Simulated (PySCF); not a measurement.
C3H12InSb (In(SbMe3)H3)

Input file:

```
{"job": {"kind": "uv", "xc": "CAM-B3LYP", "basis": "def2-SVPD", "ip": false, "nstates": 10}, "charge": 0, "multiplicity": 1}
In     0.025198     0.021964    -3.073204
Sb    -0.009172    -0.003578    -0.087628
C      1.129040     1.486614     0.963346
C     -1.874458     0.235302     0.954518
C      0.712257    -1.743384     0.948112
H      1.021179     1.347592     2.048239
H      0.768726     2.485257     0.680360
H      2.187559     1.399261     0.682031
H     -2.322480     1.200403     0.680315
H     -2.561376    -0.570396     0.660611
H     -1.705431     0.199968     2.039937
H      0.120785    -2.618178     0.644713
H      1.762923    -1.916427     0.678343
H      0.627907    -1.597650     2.034148
H      1.759340    -0.027848    -3.230683
H     -0.790122     1.548731    -3.266067
H     -0.880425    -1.448232    -3.296852
```

Command:

```sh
OMP_NUM_THREADS=1 python probes_run.py task.json out
```

Geometry: PBE0-D3(BJ)/def2-SVP; core potentials replace the inner electrons of In and Sb.

The calculation used CAM-B3LYP/def2-SVPD, SCF density, gas phase, scalar-relativistic core potentials on the heavy atoms in PySCF.

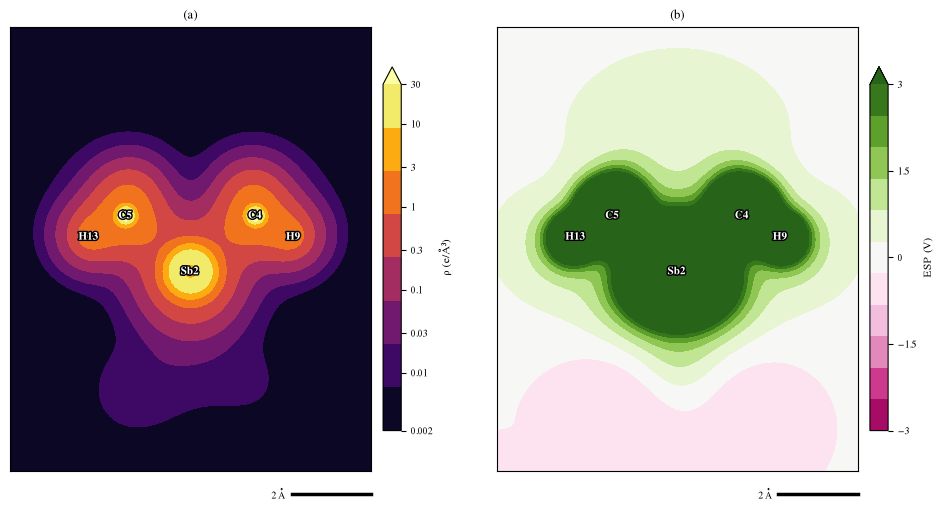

Figure 1. (a) electron density; (b) molecular electrostatic potential on the plane of atoms C4, Sb2 and C5.

### What does the map show?

- Atoms in the plane: Sb, C and H.
- C–Sb (2.15 Å): the density is about 0.73 e/Å³ at the midpoint.
- C–H (1.10 Å): the density is about 1.9 e/Å³ at the midpoint.
- In this plane, outside the dense part of the molecule, the potential is most negative (−0.8 V) near H15, which lies off the plane.

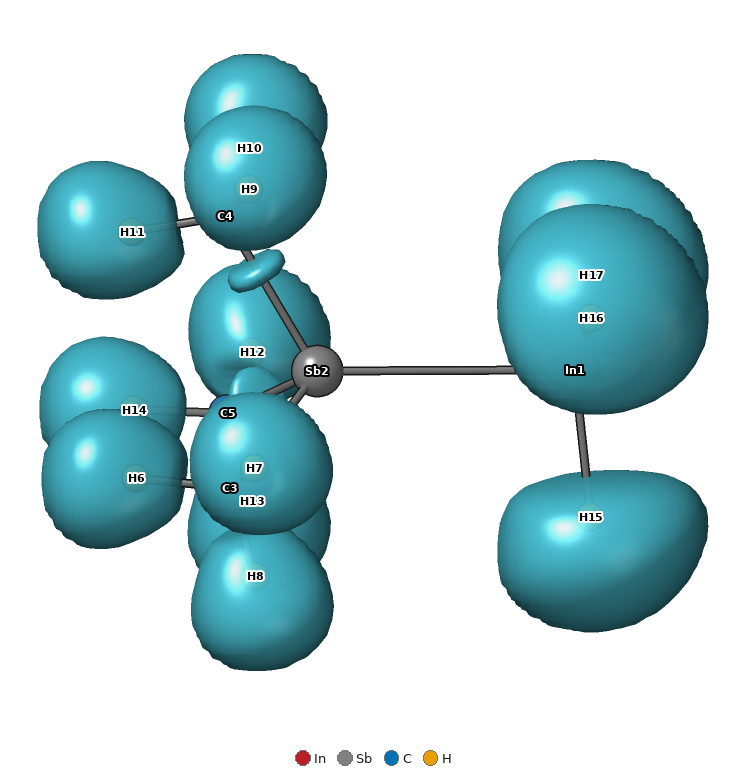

Figure 2. Isosurface of the electron localisation function at 0.85 (cyan), seen from one side. Only the valence region is drawn (cores and ρ < 0.01 e/Å³ removed).

### Describe the localisation domains.

The ELF exceeds this value in twelve regions around hydrogen nuclei and three lobes of the valence shell of C pointing towards Sb (polar bonds). Profiles from the grid: C–Sb (2.15 Å): the ELF peaks at about 0.90 in the valence shell of C, 0.8 Å from its nucleus, and drops to about 0.20 between the two atoms. In–Sb (2.99 Å): the ELF peaks at about 0.80 between the atoms, as expected for a shared electron pair.

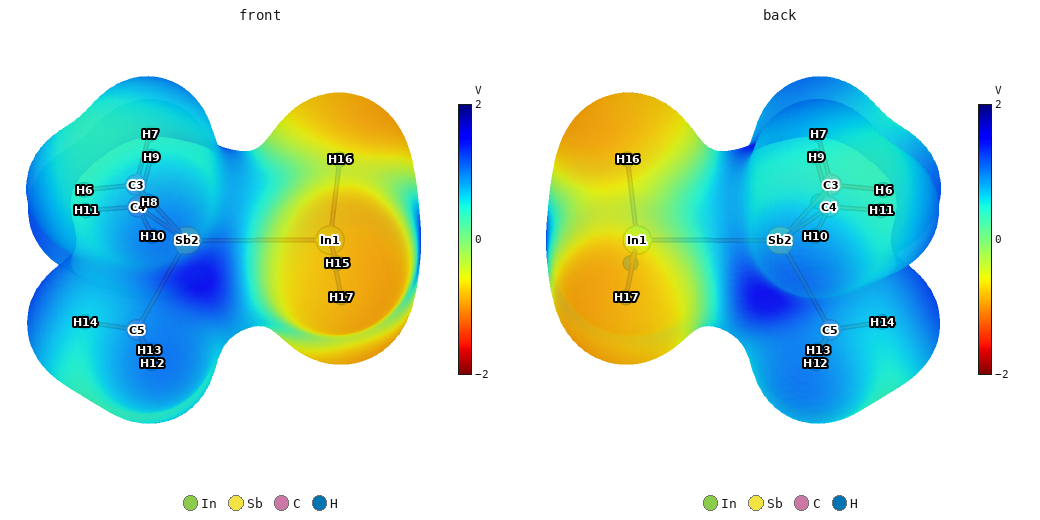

Figure 3. The electrostatic potential painted on the density surface at 0.002 e/bohr³, seen from the front and from behind; red is negative and blue positive.

### Which sites attract a positive test charge, and which a negative one?

A positive charge is drawn to the negative regions and a negative charge to the positive ones. The most negative region (about −0.9 V, or −21 kcal/mol for a unit charge) lies over H15, H16 and H17, the most positive (about +1.5 V, or +35 kcal/mol for a unit charge) over Sb2.

### What dipole moment does the calculation give?

Its dipole moment is 4.75 D.

Run time: the TDDFT CAM-B3LYP/def2-SVPD run behind this (17 atoms in its input) needed 57 s (wall time) on one thread of Arm Neoverse V2, with a peak memory of 1.2 GiB. The host was shared with other jobs.
